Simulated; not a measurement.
## What other settings do to the phonons of GeH2 (model cell, started as rutile)

Wanted: the effect of changed and faulty phonon settings on GeH2 (model cell, started as rutile).

Program: an electronic-structure code. Level of theory: DFT PBEsol, scalar-relativistic, plane waves, PAW. Results are calculated unless marked as measured.

The structure was built from a prototype and need not be the compound's stable phase.

## Step 1: Starting point

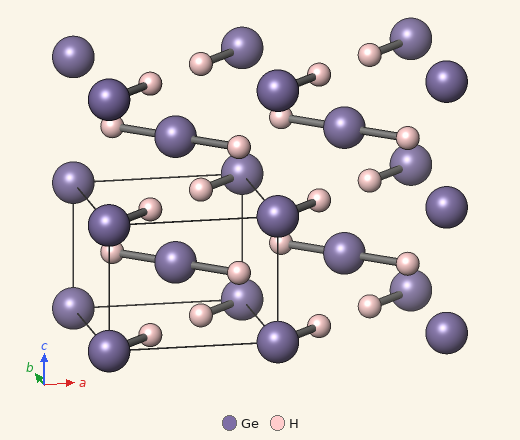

Start, viewed slightly off an axis; germanium purple, hydrogen pink. 2×1×2 cells are drawn. Bonds to atoms that aren't drawn are left out. Some periodic images of atoms are drawn too.

## Step 2: Phonons on a q mesh

The cell comes from relaxations at this level that are not shown. Stability and thermal properties need the whole zone. Linear response on a 2×2×2 q mesh gives force constants as far as a supercell of that size would.

input.yaml

```yaml
crystal:
  lattice:
    - [4.3161536403, 0.0, 0.0]
    - [0.0, 4.3161536403, 0.0]
    - [0.0, 0.0, 3.2501309717]
  atoms:
    - { symbol: Ge, position: [0.0, 0.0, 0.0] }
    - { symbol: Ge, position: [0.5, 0.5, 0.5] }
    - { symbol: H, position: [0.3096270202, 0.3096270202, 0.0] }
    - { symbol: H, position: [0.6903729798, 0.6903729798, 0.0] }
    - { symbol: H, position: [0.8096270202, 0.1903729798, 0.5] }
    - { symbol: H, position: [0.1903729798, 0.8096270202, 0.5] }
kpoints:
  mp_grid: { grid: [8, 8, 10] }
hamiltonian:
  xc: pbesol
scf:
  occupations: { method: methfessel_paxton, width: 0.15 }
output:
  eigenvalues: true
phonons:
  method: dfpt
  qmesh: [2, 2, 2]
  temperatures: { t_max: 1000, t_step: 50 }
  qpath:
    path:
      - [[0.0, 0.0, 0.0], [0.0, 0.5, 0.0], [0.5, 0.5, 0.0], [0.0, 0.0, 0.0], [0.0, 0.0, 0.5], [0.0, 0.5, 0.5], [0.5, 0.5, 0.5], [0.0, 0.0, 0.5]]
      - [[0.0, 0.5, 0.0], [0.0, 0.5, 0.5]]
      - [[0.5, 0.5, 0.0], [0.5, 0.5, 0.5]]
    npoints: 10
```

Launch:

```console
$ dft run input.yaml --threads 8 --pin off --max-ram 14336MiB --backend cpu --events-out ev --progress --plain --runs-dir out
```

Numbers of over 12 decimals in the logs are rounded to 6 here.

Log:

```text
Warning: phonons: the dynamical matrix that this run interpolates holds no multipole term above the dipole-dipole one, and a site of this crystal is no centre of inversion, so its interpolated transverse optical and acoustic branches and sound speeds can stay off near Gamma, and the density of states and the thermodynamics with them. What a run solves at a wave vector of phonons.qpoints, Gamma apart, where the deck admits one, is free of this, and under fd what a larger phonons.supercell samples
Engine: dft, aarch64-unknown-linux-gnu
Pseudopotentials: kind: paw
Pseudopotential: Ge, paw, valence charge 14, recommended cutoff 420 eV (normal), Ge.paw
Pseudopotential: H, paw, valence charge 1, recommended cutoff 420 eV (normal), H.paw
Functional definition: PBEsol
  exchange = pbesol_x
  correlation = pbesol_c
Crystal: 6 atoms, lattice volume = 60.547 Å³
Basis set: ecut = 420 eV, 1171 PW (Γ), exchange–correlation on 60×60×48 points (8 copies of the dense FFT grid, shifted against one another)
Bands: 22, of which v1, the nominal top of the filled ones, is band 16 counted from 1 (15 counted from 0)
Symmetry: 16 space group operations
k-points: 90 of 640
Non-local potential: Ge, projectors of the file, l = 0: 2, l = 1: 2, l = 2: 3, l = 3: 1
Non-local potential: H, projectors of the file, l = 0: 2, l = 1: 1
PAW form: soft (Blöchl's): semilocal exchange-correlation on the pseudo side does not see the compensation charge
PAW frozen core: Ge, regenerated for the run's functional, and the local potential with it (the file was generated under x = pbe(κ = 0.804, μ = 0.219515), c = pbe(β = 0.066725))
PAW one-centre angular grid: Ge, 590 points (default); XC on 64 Gauss nodes
PAW one-centre angular grid: H, 110 points (default); XC on 64 Gauss nodes
Initial density: superposition of atomic densities (neutral atoms: chi_scale 0, normalization atom), corrected by the library's trained network
Initial wavefunctions: pseudopotential atomic-orbital guess
Functional: x = pbesol(κ = 0.804, μ = 0.123457), c = pbesol(β = 0.046)
SCF iter   1: F=—  HF=-8566.751557 eV  |F-HF|=—  |Δ(HF+E_count)|=         —  Δρ=7.97e-3  dr2=2.96e-2  ethr=1.77e-3  ⟨swp⟩=5.1  Hψ=8043  notcnv=0
preconditioner: auto → Kerker (q_TF=auto, 2.453 Å⁻¹)  [metal: Δε(μ)=0.047 eV  Ē_g=21.867 eV  σ=0.150 eV  W_gap=0.26  n_scr=18 (ndim 8)  ℏωp=27.0 eV  f_vac=0.000  D(μ)=1.41/eV (n_scr^D=6)]
SCF iter   2: F=—  HF=-8566.743470 eV  |F-HF|=—  |Δ(HF+E_count)|=   8.09e-3  S|Δr|=    0.00e0  Δρ=4.20e-3  dr2=8.70e-3  ethr=9.24e-5  ⟨swp⟩=1.0  Hψ=2700  notcnv=0
SCF iter   3: F=—  HF=-8566.740679 eV  |F-HF|=—  |Δ(HF+E_count)|=   2.79e-3  S|Δr|=    0.00e0  Δρ=6.81e-4  dr2=1.49e-4  ethr=2.72e-5  ⟨swp⟩=3.0  Hψ=3361  notcnv=0
SCF iter   4: F=—  HF=-8566.740524 eV  |F-HF|=—  |Δ(HF+E_count)|=   1.55e-4  S|Δr|=    0.00e0  Δρ=3.88e-4  dr2=5.42e-5  ethr=4.67e-7  ⟨swp⟩=2.2  Hψ=3143  notcnv=0
SCF iter   5: F=—  HF=-8566.740564 eV  |F-HF|=—  |Δ(HF+E_count)|=   3.99e-5  S|Δr|=    0.00e0  Δρ=1.68e-4  dr2=1.13e-5  ethr=1.70e-7  ⟨swp⟩=2.0  Hψ=3320  notcnv=0
SCF iter   6: F=—  HF=-8566.740555 eV  |F-HF|=—  |Δ(HF+E_count)|=   9.28e-6  S|Δr|=    0.00e0  Δρ=5.09e-5  dr2=1.46e-6  ethr=3.53e-8  ⟨swp⟩=2.0  Hψ=3251  notcnv=0
SCF iter   7: F=—  HF=-8566.740554 eV  |F-HF|=—  |Δ(HF+E_count)|=   6.74e-7  S|Δr|=    0.00e0  Δρ=5.37e-6  dr2=3.10e-8  ethr=4.58e-9  ⟨swp⟩=2.0  Hψ=3320  notcnv=0
SCF iter   8: F=—  HF=-8566.740554 eV  |F-HF|=—  |Δ(HF+E_count)|=   3.86e-9  S|Δr|=    0.00e0  Δρ=2.04e-6  dr2=1.56e-9  ethr=9.69e-11  ⟨swp⟩=2.0  Hψ=3321  notcnv=0
SCF iter   9: F=—  HF=-8566.740554 eV  |F-HF|=—  |Δ(HF+E_count)|=  6.20e-10  S|Δr|=    0.00e0  Δρ=2.65e-7  dr2=3.22e-11  ethr=4.88e-12  ⟨swp⟩=2.0  Hψ=2918  notcnv=0
SCF iter  10: F=-8566.740554 eV  HF=-8566.740554 eV  |F-HF|=1.82e-12  |Δ(HF+E_count)|=  1.27e-11  S|Δr|=    0.00e0  Δρ=2.48e-8  dr2=3.82e-13  ethr=1.00e-12  ⟨swp⟩=7.4  Hψ=8478  notcnv=0
SCF 1 converged in 10 iterations: F = -8566.740554 eV  dr2 = 3.82e-13
  greatest PAW one-centre occupation: 0.998 electrons in one spin orbital (limit 2), on the Ge atom at site 0 (counted from 0), in its partial waves of l = 2
Initial density: read from a saved state, or passed on in memory by an earlier SCF of this step, an earlier step, the calling program or the single point that the run made first
iter 1 solved again at ethr=1.21e-7 eV; its pass at ethr=3.10e-3 eV (dr2=3.86e-5 eV) is discarded
SCF iter   1: F=—  HF=-8566.740554 eV  |F-HF|=—  |Δ(HF+E_count)|=         —  Δρ=3.32e-7  dr2=5.64e-11  ethr=1.21e-7  ⟨swp⟩=2.9  Hψ=12697  notcnv=0
eigensolver tolerance schedule: the retry pair's looser diagonalisation over-reported the residual by 683943.40 of it (diagonalisation noise at an unbounded share of the residual, at the tolerance the schedule requests for it); recorded, not acted on — ethr = c·dr2/N_el stays at c = 1.0e-1
preconditioner: auto → Kerker (q_TF=auto, 2.453 Å⁻¹)  [metal: Δε(μ)=0.062 eV  Ē_g=21.840 eV  σ=0.150 eV  W_gap=0.34  n_scr=18 (ndim 8)  ℏωp=27.0 eV  f_vac=0.000  D(μ)=1.35/eV (n_scr^D=6)]
SCF iter   2: F=—  HF=-8566.740554 eV  |F-HF|=—  |Δ(HF+E_count)|=   1.20e-7  S|Δr|=    0.00e0  Δρ=2.88e-7  dr2=3.19e-11  ethr=1.00e-12  ⟨swp⟩=3.1  Hψ=4679  notcnv=0
SCF iter   3: F=—  HF=-8566.740554 eV  |F-HF|=—  |Δ(HF+E_count)|=  4.91e-11  S|Δr|=    0.00e0  Δρ=1.48e-7  dr2=9.69e-12  ethr=1.00e-12  ⟨swp⟩=1.9  Hψ=4951  notcnv=0
SCF iter   4: F=-8566.740554 eV  HF=-8566.740554 eV  |F-HF|=5.46e-12  |Δ(HF+E_count)|=  1.09e-11  S|Δr|=    0.00e0  Δρ=7.08e-8  dr2=2.67e-12  ethr=1.00e-12  ⟨swp⟩=2.0  Hψ=3777  notcnv=0
SCF 2 converged in 4 iterations: F = -8566.740554 eV  dr2 = 2.67e-12
  greatest PAW one-centre occupation: 0.998 electrons in one spin orbital (limit 2), on the Ge atom at site 1 (counted from 0), in its partial waves of l = 2
phonons: the bands overlap, so this run is a metal and interpolates without the dipole-dipole term. If the crystal is really an insulator or semiconductor, its LO-TO splitting is missing
NSCF: frozen V_eff on 90 k-points
NSCF: frozen V_eff on 204 k-points
DFPT response loops at q = (0, 0, 0) (fractional): preconditioner auto → Kerker (q_TF=auto, 2.453 Å⁻¹) (partly filled bands, converged f_vac=0.000); β = 1.00, the filter's whole step (`scf.mixing.beta` (0.50) is not read by the response loops under this deck's `scf.mixing.preconditioner`; to damp them name `kerker` or `kerker_dos`, under which they read `scf.mixing.beta`, and type it under 1.00, their step now; both keys bind the ground state too); Broyden in place of MSR1
NSCF: frozen V_eff on 408 k-points
DFPT response loops at q = (0, 0, -0.5) (fractional): mixed as the last ones told, above
NSCF: frozen V_eff on 408 k-points
DFPT response loops at q = (0, -0.5, 0) (fractional): mixed as the last ones told, above
NSCF: frozen V_eff on 408 k-points
DFPT response loops at q = (0, -0.5, -0.5) (fractional): mixed as the last ones told, above
NSCF: frozen V_eff on 408 k-points
DFPT response loops at q = (-0.5, -0.5, 0) (fractional): mixed as the last ones told, above
NSCF: frozen V_eff on 408 k-points
DFPT response loops at q = (-0.5, -0.5, -0.5) (fractional): mixed as the last ones told, above
SCF converged after 10 iterations
Stability not checked: this state was not tested for a lower state beside it, because cold or Methfessel-Paxton smearing, or corrected tetrahedra, fill the levels in a way that the test cannot read (fill_not_monotonic; see scf.lower_state_search)
Free energy (F): -8566.740554 eV
Harris-Foulkes:  -8566.740554 eV  (|F-HF|=1.82e-12)
Internal energy: -8566.739779 eV  (E = F + TS)
E sigma→0 (E₀):  -8566.740360 eV
Entropy (-TS):   -0.000775 eV (-0.129 meV/atom)
Fermi energy:    7.140968 eV
--- Per-component energies (eV) ---
  E_band       = -346.082914
  E_kinetic    = 271.396179
  E_local      = -4920.341938  (includes V_loc(G=0)·N_el)
  E_nonlocal   = 838.221638
  E_hartree    = 2125.827608
  E_xc         = -184.217509
  E_vxc        = -173.844619  (∫ρ·V_xc dr)
  E_paw        = -3951.527377  (= ΣΔE_a)
  E_vpaw       = -613.166150  (= ΣTr[D̂ρ^β])
  E_aug_tail   = -0.003212  (compensation charges beyond the density's cutoff)
  E_ewald      = -2747.931040
  E_core_change = 1.835872  (= ΣΔE_core)
  E_smearing   = -0.000775  (= −TS)
  E_closure    = 0.000000  (closes the sum)
  Σ components = -8566.740554   (vs F -8566.740554, Δ=0.00e0)
--- Band table (eV; the first three rows and the last of 90) ---
  k-point 0: bands = [... 12 lower, 1.0863, 1.0863, 5.4195, 8.5799, 9.0323, 9.8880, 9.8880, 12.3198, ... 2 higher]
  k-point 1: bands = [... 12 lower, 1.2048, 1.2048, 4.4086, 9.1704, 9.2129, 9.9352, 9.9352, 10.6166, ... 2 higher]
  k-point 2: bands = [... 12 lower, 1.5470, 1.5470, 2.6241, 8.4250, 9.5849, 9.8609, 9.8609, 10.1129, ... 2 higher]
  k-point 89: bands = [... 12 lower, 1.2300, 1.2300, 1.7669, 1.7669, 5.5296, 5.5296, 13.9744, 13.9744, ... 2 higher]
--- Phonons (Γ-DFPT): 4 representative perturbations + reference (Σ response iterations 15) ---
  ASR residual: 1.188e-5 → 0.000e0 eV/Å²; symmetrization residual: 2.792e-7 eV/Å²
  ASR residual per site (eV/Å²): 1.19e-5 1.19e-5 3.40e-6 3.40e-6 3.40e-6 3.40e-6
  Γ frequencies (cm⁻¹): -553.27 -395.54 0.00 0.00 0.00 95.89 175.40 175.40 296.63 355.77 355.77 558.85 558.85 607.97 607.97 722.24 881.82 1121.42
--- Phonons (arbitrary-q DFPT): 6 irreducible q on the 2×2×2 mesh ---
  q = [0.0000, 0.0000, 0.0000] (star 1, of the zone-centre solve; hermiticity 1.15e-7, symmetrization 3.24e-12): -553.27 -395.54 -0.00 -0.00 0.00 95.89 175.40 175.40 296.63 355.77 355.77 558.85 558.85 607.97 607.97 722.24 881.82 1121.42
  q = [0.0000, 0.0000, -0.5000] (star 1, 4 solved perturbations in 660 linear systems a pass and spin channel, the states on 204 of 640 k-point pairs; hermiticity 5.77e-8, symmetrization 1.09e-12): -828.53 -828.53 80.52 80.52 108.16 108.16 173.81 173.81 308.02 308.02 365.11 365.11 527.94 527.94 673.22 673.22 979.75 979.75
  q = [0.0000, -0.5000, 0.0000] (star 2, 6 solved perturbations on 204 of 640 k-point pairs; hermiticity 1.29e-7, symmetrization 5.29e-13): -329.54 -329.54 41.99 41.99 99.83 99.83 106.50 106.50 394.93 394.93 531.85 531.85 616.22 616.22 672.61 672.61 944.91 944.91
  q = [0.0000, -0.5000, -0.5000] (star 2, 6 solved perturbations on 204 of 640 k-point pairs; hermiticity 3.90e-8, symmetrization 7.09e-14): -675.59 -675.59 10.90 10.90 93.24 93.24 179.52 179.52 374.44 374.44 483.49 483.49 555.00 555.00 729.10 729.10 1009.57 1009.57
  q = [-0.5000, -0.5000, 0.0000] (star 1, 4 solved perturbations in 660 linear systems a pass and spin channel, the states on 204 of 640 k-point pairs; hermiticity 4.12e-8, symmetrization 1.21e-12): -450.78 -450.78 -136.08 -136.08 53.97 53.97 62.18 62.18 190.35 190.35 490.07 490.07 553.72 553.72 574.70 574.70 980.04 980.04
  q = [-0.5000, -0.5000, -0.5000] (star 1, 4 solved perturbations in 660 linear systems a pass and spin channel, the states on 204 of 640 k-point pairs; hermiticity 3.36e-8, symmetrization 8.91e-13): -785.88 -785.88 68.41 68.41 114.43 114.43 175.21 175.21 351.14 351.14 493.57 493.57 574.14 574.14 607.81 607.81 965.70 965.70
  sum rule: each row above includes the acoustic sum rule's correction from the zone centre's row sums; it moved no ω² by more than (0.98 cm⁻¹)²
  mesh force constants: q→R imaginary residual 2.86e-17; ASR residual 1.188e-5 → 0.000e0 eV/Å²; symmetrization residual 2.220e-15 eV/Å²
  interpolated dispersion: 93 rows × 18 modes
  density of states and harmonic sums: on the 14×14×20 q-mesh, interpolated from the force constants of a 2×2×2 supercell (no non-analytic term)
  largest difference from the sums on the solved wave vectors: F 5.10e-2 eV, S 5.99e-5 and C_V 3.73e-5 eV/K
  zero-point energy: 0.396150 eV/cell   skipped modes (ω ≤ 0): 998, of them read as no rigid motion or as one in doubt: 995 (2.485e0 modes/cell left out, lowest -828.53 cm⁻¹)   left out of the sums: 1.38e-1 of the cell's modes: C_V's classical limit lies that fraction below 3 k_B per atom; for a crystal, a wire or a layer, F and S can be off by more, and a phonons.interpolated_qmesh denser along its periods is the remedy for the sampling
```

Run time: 88 s. Hardware: 8 threads of Arm Neoverse V2, shared host; peak memory 1 GiB.

This step gave:

```yaml
volume_per_atom: 10.09 Å³
gap_on_the_k_mesh: 0 eV
sum_rule_residual_before_enforcement: 1.19e-5 eV/Å²
lowest_frequency_on_the_path: -828.5 cm⁻¹
point_group: 4/mmm
highest_frequency_on_the_path_or_at_a_solved_wavevector: 1121 cm⁻¹
highest_optical_mode_at_the_zone_centre_no_lo_to_term: 1121 cm⁻¹
lowest_optical_zone_centre_mode: -553.3 cm⁻¹
lowest_mode_on_the_q_mesh_acoustic_modes_at_gamma_apart: -828.5 cm⁻¹
```

Frequencies (cm⁻¹) solved at each irreducible wavevector; negative means imaginary. Frequencies by wavevector, by row:

```csv
q in reciprocal lattice units,star,mode 1,mode 2,mode 3,mode 4,mode 16,mode 17,mode 18
0 0 0,1,-553.3,-395.5,0,0,722.2,881.8,1121
0 0 -0.5,1,-828.5,-828.5,80.5,80.5,673.2,979.8,979.8
0 -0.5 0,2,-329.5,-329.5,42,42,672.6,944.9,944.9
0 -0.5 -0.5,2,-675.6,-675.6,10.9,10.9,729.1,1010,1010
-0.5 -0.5 0,1,-450.8,-450.8,-136.1,-136.1,574.7,980,980
-0.5 -0.5 -0.5,1,-785.9,-785.9,68.4,68.4,607.8,965.7,965.7
```

Symmetry leaves 6 wavevectors to solve. The lowest mode among them, the acoustic zeros apart, lies at q = (0, 0, -0.5) and is imaginary, 828.5i cm⁻¹, so the energy falls along it.

## Step 3: Test: coarser exchange-correlation grid

The change under test: coarser exchange-correlation grid. A coarse grid for exchange and correlation breaks translation symmetry slightly, which shows in the acoustic modes.

Edit input.yaml of step 2 so:

```diff
@@ -30 +30,3 @@
     npoints: 10
+basis:
+  xc_grid: 1
```

Log:

```text
[...]
Crystal: 6 atoms, lattice volume = 60.547 Å³
Basis set: ecut = 420 eV, 1171 PW (Γ)
Bands: 22, of which v1, the nominal top of the filled ones, is band 16 counted from 1 (15 counted from 0)
Symmetry: 16 space group operations
k-points: 90 of 640
[...]
SCF iter   1: F=—  HF=-8566.751534 eV  |F-HF|=—  |Δ(HF+E_count)|=         —  Δρ=7.97e-3  dr2=2.96e-2  ethr=1.77e-3  ⟨swp⟩=5.1  Hψ=8043  notcnv=0
[...]
SCF iter  10: F=-8566.740533 eV  HF=-8566.740533 eV  |F-HF|=0.00e0  |Δ(HF+E_count)|=  1.09e-11  S|Δr|=    0.00e0  Δρ=2.48e-8  dr2=3.81e-13  ethr=1.00e-12  ⟨swp⟩=7.4  Hψ=8478  notcnv=0
SCF 1 converged in 10 iterations: F = -8566.740533 eV  dr2 = 3.81e-13
[...]
SCF iter   4: F=-8566.740533 eV  HF=-8566.740533 eV  |F-HF|=9.09e-12  |Δ(HF+E_count)|=  9.09e-12  S|Δr|=    0.00e0  Δρ=7.07e-8  dr2=2.70e-12  ethr=1.00e-12  ⟨swp⟩=2.0  Hψ=3777  notcnv=0
SCF 2 converged in 4 iterations: F = -8566.740533 eV  dr2 = 2.70e-12
[...]
NSCF: frozen V_eff on 90 k-points
[...]
SCF converged after 10 iterations
[...]
Free energy (F): -8566.740533 eV
[...]
Internal energy: -8566.739758 eV  (E = F + TS)
E sigma→0 (E₀):  -8566.740339 eV
Entropy (-TS):   -0.000775 eV (-0.129 meV/atom)
Fermi energy:    7.140968 eV
[...]
--- Band table (eV; the first three rows and the last of 90) ---
  k-point 0: bands = [... 12 lower, 1.0863, 1.0863, 5.4195, 8.5799, 9.0323, 9.8880, 9.8880, 12.3199, ... 2 higher]
  k-point 1: bands = [... 12 lower, 1.2048, 1.2048, 4.4086, 9.1704, 9.2129, 9.9352, 9.9352, 10.6166, ... 2 higher]
  k-point 2: bands = [... 12 lower, 1.5470, 1.5470, 2.6241, 8.4250, 9.5849, 9.8609, 9.8609, 10.1129, ... 2 higher]
  k-point 89: bands = [... 12 lower, 1.2300, 1.2300, 1.7669, 1.7669, 5.5296, 5.5296, 13.9744, 13.9744, ... 2 higher]
[...]
ASR residual: 2.976e-4 → 0.000e0 eV/Å²; symmetrization residual: 2.180e-7 eV/Å²
  ASR residual per site (eV/Å²): 2.98e-4 2.98e-4 3.71e-6 3.71e-6 3.71e-6 3.71e-6
[...]
--- Phonons (arbitrary-q DFPT): 6 irreducible q on the 2×2×2 mesh ---
[...]
interpolated dispersion: 93 rows × 18 modes
[...]
```

The job ended after 93 s (8 threads; peak memory 1.1 GiB; 12 min of CPU time).

This step gave:

| Property | Result |
| --- | --- |
| sum-rule residual before enforcement | 2.98e-4 eV/Å² |

Frequencies (cm⁻¹) solved at each irreducible wavevector; negative means imaginary. Frequencies by wavevector, by row:

(Unchanged from step 2.)

(Continued in part 2 of 2.)

[Logs are printed without paths, hosts, clocks, repeated set-up lines and the standing remarks that a program may print on its own settings, such as how far it seeks lower states.]

[Hosts, paths, dates, database ids (printed as entryN), source tags and the programs' standing remarks are cut or masked in the printed files.]
